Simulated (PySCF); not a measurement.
**MgHSe+, a cluster of ions: interaction energy**

What interaction energy should one expect for `[Mg+2]` with `[SeH-]`?

Computed with PySCF 2.14.0; each step states its level. No surroundings beyond the atoms listed, unless a continuum is named. Atoms count from 0, parts from 1.

### Step 1. Starting point

3 atoms, charge 1, multiplicity 1; geometry: GFN1-xTB. Parts: 1 = atom 0, `[Mg+2]`, charge 2; 2 = atoms 1–2, `[SeH-]`, charge -1.

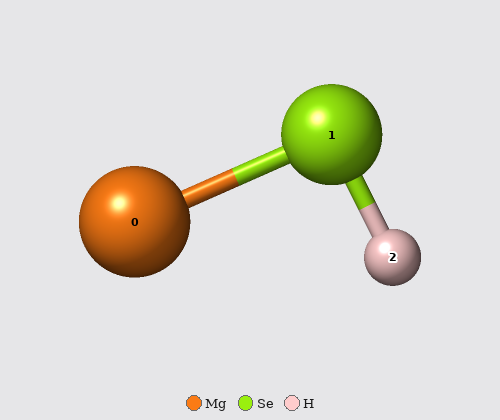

The starting geometry (magnesium orange, selenium green, hydrogen pink), atoms numbered.

### Step 2. Optimising the geometry at PBE0-D3(BJ)/def2-SVPD

The job: settings as JSON, then the geometry in Å.

```
{"job": {"xc": "PBE0", "basis": "def2-SVPD", "d3": "d3bj", "grid": 2, "kind": "geom", "shake": 0.01}, "charge": 1, "multiplicity": 1, "parts": [{"atoms": "0-0", "charge": 2, "multiplicity": 1}, {"atoms": "1-2", "charge": -1, "multiplicity": 1}]}
Mg    -0.030778     0.106629    -0.002578
Se    -1.444721     0.018907     1.769943
H     -1.105378    -1.354304     2.055449
```

Launch:

```bash
$ OMP_NUM_THREADS=1 python cluster_run.py task.json out
```

The driver reads the jobs from task.json and runs them one after another.

The log of the run:

```text
step   0  E = -2601.22665018  max force = 0.021017
step   1  E = -2601.22985674  max force = 0.002430
step   2  E = -2601.22988265  max force = 0.000450
step   3  E = -2601.22988465  max force = 0.000201
optimisation converged
```

Wall time 4.3 s (1 thread of Arm Neoverse V2, shared host); peak memory 0.32 GiB.

Along the way:

```tsv
step	energy from step 0 (eV)	largest force component (eV/Å)
0	0.0000	1.0807
1	-0.0873	0.1250
2	-0.0880	0.0231
3	-0.0880	0.0103
```

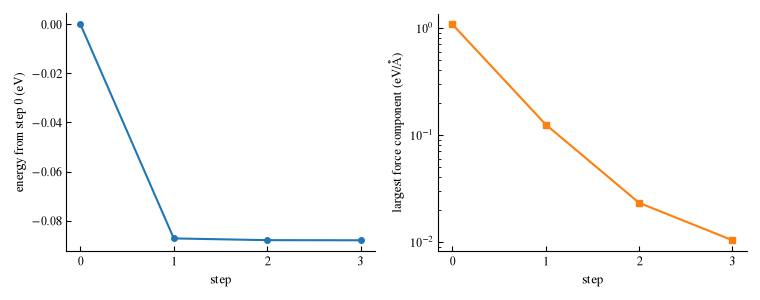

Energy and largest force along the relaxation.

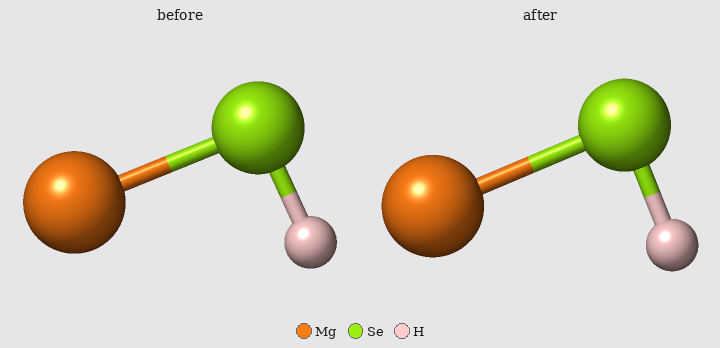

Before and after, at one scale.

Distances of close pairs at the start and the end, largest changes first:

```tsv
bond	before (Å)	after (Å)	change (Å)
Mg0–Se1	2.269	2.381	+0.112
Se1–H2	1.443	1.479	+0.036
```

The end geometry stands in the next job.

```tsv
at the end point	value
point group (found at 0.08 Å tolerance)	Cs
rotational constants (GHz, main isotopes)	232.3, 4.819, 4.721
```

Contacts at the end point (a selection, picked against the atoms' radii; other short pairs can be missing):

```tsv
atoms	distance (Å)	kind (by distance and angle)	angle (°)
Mg0···Se1	2.38	bonding distance	–
Mg0···H2	2.78	inside the van der Waals sum	–
```

Against the parts relaxed at this level the binding energy is -345.8 kcal/mol, without counterpoise.

### Step 3. Coupled-cluster interaction energy: CCSD(T) and MP2, 2.38 Å

The job: settings as JSON, then the geometry in Å.

```
{"job": {"kind": "intercc", "basis": "aug-cc-pVDZ", "basis_large": "aug-cc-pVTZ"}, "charge": 1, "multiplicity": 1, "parts": [{"atoms": "0-0", "charge": 2, "multiplicity": 1}, {"atoms": "1-2", "charge": -1, "multiplicity": 1}]}
Mg    -0.011616     0.098234    -0.039463
Se    -1.501688     0.039211     1.816941
H     -1.106849    -1.366824     2.049021
```

With the program's defaults for keys left out, this is: CCSD(T)/aug-cc-pVDZ and MP2/aug-cc-pVTZ counterpoise interaction energy, frozen core, gas phase.

The log of the run:

```text
part 1, own basis, geometry of the cluster
final grid: 11536 points
cycle   1  E = -198.8284018205  dE =  7.825e-01  |g| = 7.779e-02  |ddm| = 2.337e+00
cycle   2  E = -198.8294717531  dE = -1.070e-03  |g| = 7.999e-03  |ddm| = 3.524e-01
cycle   3  E = -198.8294791289  dE = -7.376e-06  |g| = 8.706e-04  |ddm| = 2.879e-02
cycle   4  E = -198.8294792487  dE = -1.198e-07  |g| = 2.700e-05  |ddm| = 3.050e-03
cycle   5  E = -198.8294792488  dE = -1.031e-10  |g| = 1.103e-06  |ddm| = 9.142e-05
converged SCF energy = -198.8294792488

part 2, own basis, geometry of the cluster
final grid: 18448 points
cycle   1  E = -2400.4593765337  dE = -1.119e+00  |g| = 2.811e-01  |ddm| = 2.216e+00
cycle   2  E = -2400.4939809455  dE = -3.460e-02  |g| = 1.611e-01  |ddm| = 9.008e-01
cycle   3  E = -2400.4992002271  dE = -5.219e-03  |g| = 2.462e-02  |ddm| = 1.731e-01
cycle   4  E = -2400.4994312053  dE = -2.310e-04  |g| = 7.234e-03  |ddm| = 6.866e-02
cycle   5  E = -2400.4994844076  dE = -5.320e-05  |g| = 1.779e-03  |ddm| = 2.624e-02
cycle   6  E = -2400.4994879735  dE = -3.566e-06  |g| = 4.580e-04  |ddm| = 6.564e-03
cycle   7  E = -2400.4994881463  dE = -1.728e-07  |g| = 1.021e-04  |ddm| = 1.362e-03
cycle   8  E = -2400.4994881567  dE = -1.040e-08  |g| = 2.096e-05  |ddm| = 4.237e-04
cycle   9  E = -2400.4994881574  dE = -6.748e-10  |g| = 5.339e-06  |ddm| = 1.216e-04
converged SCF energy = -2400.4994881574

part 1, own basis, relaxed alone: E = -198.8294792488 (as before)

part 2, own basis, relaxed alone
final grid: 18448 points
cycle   1  E = -2400.4594659587  dE = -1.118e+00  |g| = 2.809e-01  |ddm| = 2.218e+00
cycle   2  E = -2400.4940292736  dE = -3.456e-02  |g| = 1.608e-01  |ddm| = 9.004e-01
cycle   3  E = -2400.4992275188  dE = -5.198e-03  |g| = 2.461e-02  |ddm| = 1.728e-01
cycle   4  E = -2400.4994585213  dE = -2.310e-04  |g| = 7.234e-03  |ddm| = 6.874e-02
cycle   5  E = -2400.4995117226  dE = -5.320e-05  |g| = 1.777e-03  |ddm| = 2.628e-02
cycle   6  E = -2400.4995152785  dE = -3.556e-06  |g| = 4.569e-04  |ddm| = 6.577e-03
cycle   7  E = -2400.4995154498  dE = -1.713e-07  |g| = 1.014e-04  |ddm| = 1.363e-03
cycle   8  E = -2400.4995154601  dE = -1.024e-08  |g| = 2.084e-05  |ddm| = 4.209e-04
cycle   9  E = -2400.4995154607  dE = -6.553e-10  |g| = 5.313e-06  |ddm| = 1.208e-04
converged SCF energy = -2400.4995154607

cluster
final grid: 4696 points
cycle   1  E = -2599.8468650410  dE = -1.386e-01  |g| = 1.983e-01  |ddm| = 2.706e+00
cycle   2  E = -2599.8600205773  dE = -1.316e-02  |g| = 6.491e-02  |ddm| = 5.211e-01
cycle   3  E = -2599.8618818674  dE = -1.861e-03  |g| = 2.026e-02  |ddm| = 1.857e-01
cycle   4  E = -2599.8622824343  dE = -4.006e-04  |g| = 8.865e-03  |ddm| = 9.047e-02
cycle   5  E = -2599.8623668623  dE = -8.443e-05  |g| = 3.137e-03  |ddm| = 4.427e-02
cycle   6  E = -2599.8623854435  dE = -1.858e-05  |g| = 8.417e-04  |ddm| = 2.555e-02
cycle   7  E = -2599.8623867366  dE = -1.293e-06  |g| = 2.028e-04  |ddm| = 7.095e-03
cycle   8  E = -2599.8623868008  dE = -6.424e-08  |g| = 5.049e-05  |ddm| = 1.460e-03
cycle   9  E = -2599.8623868039  dE = -3.117e-09  |g| = 1.326e-05  |ddm| = 2.596e-04
cycle  10  E = -2599.8623868041  dE = -1.592e-10  |g| = 4.248e-06  |ddm| = 5.739e-05
converged SCF energy = -2599.8623868041

part 1 in the basis of the cluster
final grid: 4696 points
cycle   1  E = -198.8294990455  dE = -1.979e-05  |g| = 8.401e-04  |ddm| = 1.061e-01
cycle   2  E = -198.8294991322  dE = -8.670e-08  |g| = 8.329e-05  |ddm| = 6.095e-03
cycle   3  E = -198.8294991331  dE = -9.856e-10  |g| = 6.887e-06  |ddm| = 6.775e-04
converged SCF energy = -198.8294991331

part 2 in the basis of the cluster
final grid: 4696 points
cycle   1  E = -2400.4991881401  dE = -3.725e-05  |g| = 1.368e-03  |ddm| = 1.604e-01
cycle   2  E = -2400.4991895574  dE = -1.417e-06  |g| = 3.533e-04  |ddm| = 1.982e-02
cycle   3  E = -2400.4991897211  dE = -1.638e-07  |g| = 1.912e-04  |ddm| = 4.578e-03
cycle   4  E = -2400.4991897385  dE = -1.734e-08  |g| = 5.094e-05  |ddm| = 8.395e-04
cycle   5  E = -2400.4991897427  dE = -4.270e-09  |g| = 1.399e-05  |ddm| = 4.785e-04
cycle   6  E = -2400.4991897431  dE = -3.283e-10  |g| = 3.938e-06  |ddm| = 8.986e-05
converged SCF energy = -2400.4991897431

Interaction energy (kcal/mol)
  counterpoise     -338.237
  uncorrected      -343.287
  dispersion part     0.000
  deformation         0.023
  binding          -338.214

Decomposition of the uncorrected value (kcal/mol)
  electrostatic    -290.265
  Pauli              52.047
  orbital           -96.719
  dispersion          0.000
  correlation        -8.350

Charge of each part in the cluster: 1.857 -0.857
part 1 in the basis of the cluster: E(HF) = -198.824313959  E2 = -0.003604358  E(CCSD corr) = -0.003571158  (T) = -0.000067387
part 2 in the basis of the cluster: E(HF) = -2400.427301506  E2 = -0.159940898  E(CCSD corr) = -0.174746175  (T) = -0.006033612
cluster: E(HF) = -2599.782185881  E2 = -0.165467338  E(CCSD corr) = -0.181429416  (T) = -0.006794422

Counterpoise interaction energy (kcal/mol)
  hf_small                -332.938
  mp2_small               -334.144
  ccsd_small              -334.891
  ccsdt_small             -335.326
  hf_large                -334.901
  mp2_large               -338.237
  scs_mp2_large           -338.245
  mp2_limit               -339.134
  ccsdt_less_mp2            -1.182
  ccsdt_limit_estimate    -340.316
  bsse_mp2_large             5.051
```

Wall time 19 s (1 thread of Arm Neoverse V2, shared host); peak memory 0.37 GiB.

Contacts at this geometry (a selection, picked against the atoms' radii; other short pairs can be missing):

```tsv
atoms	distance (Å)	kind (by distance and angle)	angle (°)
Mg0···Se1	2.38	bonding distance	–
Mg0···H2	2.78	inside the van der Waals sum	–
```

Differences are taken before rounding.

```tsv
method	interaction energy (kcal/mol)	from CCSD(T), limit estimate (kcal/mol)
HF/aug-cc-pVDZ	-332.94	+7.38
MP2/aug-cc-pVDZ	-334.14	+6.17
CCSD/aug-cc-pVDZ	-334.89	+5.42
CCSD(T)/aug-cc-pVDZ	-335.33	+4.99
HF/aug-cc-pVTZ	-334.90	+5.42
MP2/aug-cc-pVTZ	-338.24	+2.08
SCS-MP2/aug-cc-pVTZ	-338.24	+2.07
MP2, extrapolated	-339.13	+1.18
CCSD(T), limit estimate	-340.32	0
```

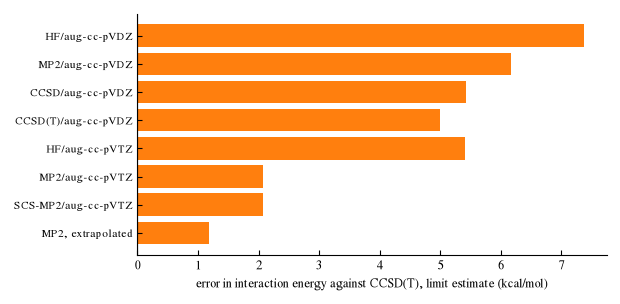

Error of each method against CCSD(T), limit estimate.

In this run the core of Mg (2s2p) is correlated, in a basis without core functions; only the other cores are frozen.

### Step 4. Coupled-cluster interaction energy: CCSD(T) and MP2, 2.62 Å

Settings changed since step 3:

```diff
@@ -2,3 +2,3 @@
 Mg    -0.011616     0.098234    -0.039463
-Se    -1.501688     0.039211     1.816941
-H     -1.106849    -1.366824     2.049021
+Se    -1.650695     0.033309     2.002581
+H     -1.255856    -1.372726     2.234661
```

Method: CCSD(T)/aug-cc-pVDZ and MP2/aug-cc-pVTZ counterpoise interaction energy, frozen core, gas phase.

The log of the run:

```text
part 1, own basis, geometry of the cluster: E = -198.8294792488 (as before)

part 2, own basis, geometry of the cluster: E = -2400.4994881574 (as before)

part 1, own basis, relaxed alone: E = -198.8294792488 (as before)

part 2, own basis, relaxed alone: E = -2400.4995154607 (as before)

cluster
final grid: 4696 points
cycle   1  E = -2599.8346457265  dE = -1.305e-01  |g| = 1.946e-01  |ddm| = 2.233e+00
cycle   2  E = -2599.8493358555  dE = -1.469e-02  |g| = 7.400e-02  |ddm| = 4.982e-01
cycle   3  E = -2599.8520113426  dE = -2.675e-03  |g| = 2.742e-02  |ddm| = 2.008e-01
cycle   4  E = -2599.8527955680  dE = -7.842e-04  |g| = 1.201e-02  |ddm| = 1.115e-01
cycle   5  E = -2599.8530271548  dE = -2.316e-04  |g| = 4.235e-03  |ddm| = 7.542e-02
cycle   6  E = -2599.8530650873  dE = -3.793e-05  |g| = 1.003e-03  |ddm| = 3.568e-02
cycle   7  E = -2599.8530669264  dE = -1.839e-06  |g| = 2.280e-04  |ddm| = 8.044e-03
cycle   8  E = -2599.8530670046  dE = -7.823e-08  |g| = 5.836e-05  |ddm| = 1.409e-03
cycle   9  E = -2599.8530670089  dE = -4.246e-09  |g| = 1.540e-05  |ddm| = 2.920e-04
cycle  10  E = -2599.8530670092  dE = -2.619e-10  |g| = 4.377e-06  |ddm| = 6.929e-05
converged SCF energy = -2599.8530670092

part 1 in the basis of the cluster
final grid: 4696 points
cycle   1  E = -198.8294963256  dE = -1.708e-05  |g| = 7.488e-04  |ddm| = 8.346e-02
cycle   2  E = -198.8294963966  dE = -7.100e-08  |g| = 7.199e-05  |ddm| = 4.777e-03
cycle   3  E = -198.8294963974  dE = -7.621e-10  |g| = 6.035e-06  |ddm| = 5.099e-04
converged SCF energy = -198.8294963974

part 2 in the basis of the cluster
final grid: 4696 points
cycle   1  E = -2400.4992157279  dE = -3.243e-05  |g| = 1.264e-03  |ddm| = 1.408e-01
cycle   2  E = -2400.4992170399  dE = -1.312e-06  |g| = 3.444e-04  |ddm| = 1.696e-02
cycle   3  E = -2400.4992171979  dE = -1.580e-07  |g| = 1.869e-04  |ddm| = 3.667e-03
cycle   4  E = -2400.4992172157  dE = -1.780e-08  |g| = 4.850e-05  |ddm| = 6.720e-04
cycle   5  E = -2400.4992172200  dE = -4.306e-09  |g| = 1.391e-05  |ddm| = 3.297e-04
cycle   6  E = -2400.4992172204  dE = -3.606e-10  |g| = 3.978e-06  |ddm| = 9.363e-05
converged SCF energy = -2400.4992172204

Interaction energy (kcal/mol)
  counterpoise     -332.611
  uncorrected      -336.478
  dispersion part     0.000
  deformation         0.023
  binding          -332.588

Decomposition of the uncorrected value (kcal/mol)
  electrostatic    -264.361
  Pauli              28.737
  orbital           -93.444
  dispersion          0.000
  correlation        -7.409

Charge of each part in the cluster: 1.815 -0.815
part 1 in the basis of the cluster: E(HF) = -198.824303994  E2 = -0.003385889  E(CCSD corr) = -0.003350192  (T) = -0.000062565
part 2 in the basis of the cluster: E(HF) = -2400.427278927  E2 = -0.159101185  E(CCSD corr) = -0.173854097  (T) = -0.005922433
cluster: E(HF) = -2599.773711447  E2 = -0.166222162  E(CCSD corr) = -0.183250568  (T) = -0.007164078

Counterpoise interaction energy (kcal/mol)
  hf_small                -327.641
  mp2_small               -329.984
  ccsd_small              -331.435
  ccsdt_small             -332.175
  hf_large                -329.037
  mp2_large               -332.611
  scs_mp2_large           -333.131
  mp2_limit               -333.128
  ccsdt_less_mp2            -2.190
  ccsdt_limit_estimate    -335.319
  bsse_mp2_large             3.868
```

It took 18 s on 1 thread of Arm Neoverse V2, shared host; peak memory 0.37 GiB.

Contacts at this geometry (a selection, picked against the atoms' radii; other short pairs can be missing):

```tsv
atoms	distance (Å)	kind (by distance and angle)	angle (°)
Mg0···Se1	2.62	bonding distance	–
```

Differences are taken before rounding.

```tsv
method	interaction energy (kcal/mol)	from CCSD(T), limit estimate (kcal/mol)
HF/aug-cc-pVDZ	-327.64	+7.68
MP2/aug-cc-pVDZ	-329.98	+5.33
CCSD/aug-cc-pVDZ	-331.43	+3.88
CCSD(T)/aug-cc-pVDZ	-332.17	+3.14
HF/aug-cc-pVTZ	-329.04	+6.28
MP2/aug-cc-pVTZ	-332.61	+2.71
SCS-MP2/aug-cc-pVTZ	-333.13	+2.19
MP2, extrapolated	-333.13	+2.19
CCSD(T), limit estimate	-335.32	0
```

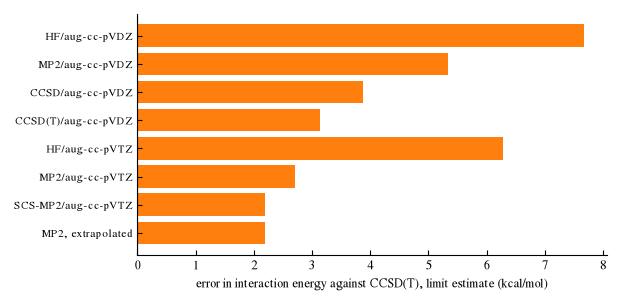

Error of each method against CCSD(T), limit estimate.

In this run the core of Mg (2s2p) is correlated, in a basis without core functions; only the other cores are frozen.

### Step 5. Coupled-cluster interaction energy: CCSD(T) and MP2, 2.26 Å

Settings changed since step 4:

```diff
@@ -2,3 +2,3 @@
 Mg    -0.011616     0.098234    -0.039463
-Se    -1.650695     0.033309     2.002581
-H     -1.255856    -1.372726     2.234661
+Se    -1.427184     0.042162     1.724121
+H     -1.032345    -1.363873     1.956201
```

Level: CCSD(T)/aug-cc-pVDZ and MP2/aug-cc-pVTZ counterpoise interaction energy, frozen core, gas phase.

The log of the run:

```text
part 1, own basis, geometry of the cluster: E = -198.8294792488 (as before)

part 2, own basis, geometry of the cluster: E = -2400.4994881574 (as before)

part 1, own basis, relaxed alone: E = -198.8294792488 (as before)

part 2, own basis, relaxed alone: E = -2400.4995154607 (as before)

cluster
final grid: 4696 points
cycle   1  E = -2599.8454582771  dE = -1.436e-01  |g| = 2.029e-01  |ddm| = 3.049e+00
cycle   2  E = -2599.8581287963  dE = -1.267e-02  |g| = 6.185e-02  |ddm| = 5.501e-01
cycle   3  E = -2599.8597053141  dE = -1.577e-03  |g| = 1.681e-02  |ddm| = 1.829e-01
cycle   4  E = -2599.8599774893  dE = -2.722e-04  |g| = 7.132e-03  |ddm| = 8.399e-02
cycle   5  E = -2599.8600188541  dE = -4.136e-05  |g| = 2.532e-03  |ddm| = 3.036e-02
cycle   6  E = -2599.8600294534  dE = -1.060e-05  |g| = 7.224e-04  |ddm| = 1.948e-02
cycle   7  E = -2599.8600303701  dE = -9.167e-07  |g| = 1.747e-04  |ddm| = 6.201e-03
cycle   8  E = -2599.8600304193  dE = -4.920e-08  |g| = 4.406e-05  |ddm| = 1.371e-03
cycle   9  E = -2599.8600304218  dE = -2.430e-09  |g| = 1.233e-05  |ddm| = 2.419e-04
cycle  10  E = -2599.8600304219  dE = -1.392e-10  |g| = 4.088e-06  |ddm| = 5.613e-05
converged SCF energy = -2599.8600304219

part 1 in the basis of the cluster
final grid: 4696 points
cycle   1  E = -198.8295006351  dE = -2.138e-05  |g| = 8.746e-04  |ddm| = 1.183e-01
cycle   2  E = -198.8295007277  dE = -9.263e-08  |g| = 8.597e-05  |ddm| = 6.759e-03
cycle   3  E = -198.8295007288  dE = -1.031e-09  |g| = 7.119e-06  |ddm| = 7.664e-04
cycle   4  E = -198.8295007288  dE = -8.214e-12  |g| = 6.684e-07  |ddm| = 4.771e-05
converged SCF energy = -198.8295007288

part 2 in the basis of the cluster
final grid: 4696 points
cycle   1  E = -2400.4991742504  dE = -3.998e-05  |g| = 1.427e-03  |ddm| = 1.743e-01
cycle   2  E = -2400.4991757278  dE = -1.477e-06  |g| = 3.587e-04  |ddm| = 2.184e-02
cycle   3  E = -2400.4991758955  dE = -1.677e-07  |g| = 1.931e-04  |ddm| = 5.271e-03
cycle   4  E = -2400.4991759127  dE = -1.724e-08  |g| = 5.239e-05  |ddm| = 9.844e-04
cycle   5  E = -2400.4991759170  dE = -4.266e-09  |g| = 1.408e-05  |ddm| = 6.061e-04
cycle   6  E = -2400.4991759173  dE = -3.106e-10  |g| = 3.894e-06  |ddm| = 9.045e-05
converged SCF energy = -2400.4991759173

Interaction energy (kcal/mol)
  counterpoise     -336.721
  uncorrected      -342.436
  dispersion part     0.000
  deformation         0.023
  binding          -336.699

Decomposition of the uncorrected value (kcal/mol)
  electrostatic    -304.853
  Pauli              70.610
  orbital           -99.226
  dispersion          0.000
  correlation        -8.966

Charge of each part in the cluster: 1.877 -0.877
part 1 in the basis of the cluster: E(HF) = -198.824317594  E2 = -0.003765469  E(CCSD corr) = -0.003729613  (T) = -0.000070695
part 2 in the basis of the cluster: E(HF) = -2400.427324125  E2 = -0.160379112  E(CCSD corr) = -0.175206264  (T) = -0.006086945
cluster: E(HF) = -2599.779274574  E2 = -0.165099563  E(CCSD corr) = -0.180738869  (T) = -0.006617845

Counterpoise interaction energy (kcal/mol)
  hf_small                -331.095
  mp2_small               -331.694
  ccsd_small              -332.226
  ccsdt_small             -332.515
  hf_large                -333.430
  mp2_large               -336.721
  scs_mp2_large           -336.514
  mp2_limit               -337.855
  ccsdt_less_mp2            -0.821
  ccsdt_limit_estimate    -338.676
  bsse_mp2_large             5.714
```

Run time: 19 s. Hardware: 1 thread of Arm Neoverse V2, shared host; peak memory 0.37 GiB.

Contacts at this geometry (a selection, picked against the atoms' radii; other short pairs can be missing):

```tsv
atoms	distance (Å)	kind (by distance and angle)	angle (°)
Mg0···Se1	2.26	bonding distance	–
Mg0···H2	2.68	inside the van der Waals sum	–
```

Differences are taken before rounding.

```tsv
method	interaction energy (kcal/mol)	from CCSD(T), limit estimate (kcal/mol)
HF/aug-cc-pVDZ	-331.09	+7.58
MP2/aug-cc-pVDZ	-331.69	+6.98
CCSD/aug-cc-pVDZ	-332.23	+6.45
CCSD(T)/aug-cc-pVDZ	-332.51	+6.16
HF/aug-cc-pVTZ	-333.43	+5.25
MP2/aug-cc-pVTZ	-336.72	+1.95
SCS-MP2/aug-cc-pVTZ	-336.51	+2.16
MP2, extrapolated	-337.86	+0.82
CCSD(T), limit estimate	-338.68	0
```

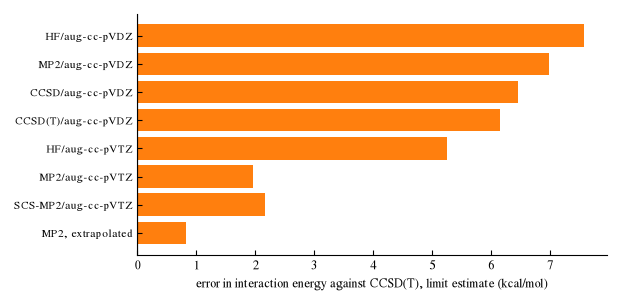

How far each level lands from CCSD(T), limit estimate.

In this run the core of Mg (2s2p) is correlated, in a basis without core functions; only the other cores are frozen.

[end of part 1 of 2]
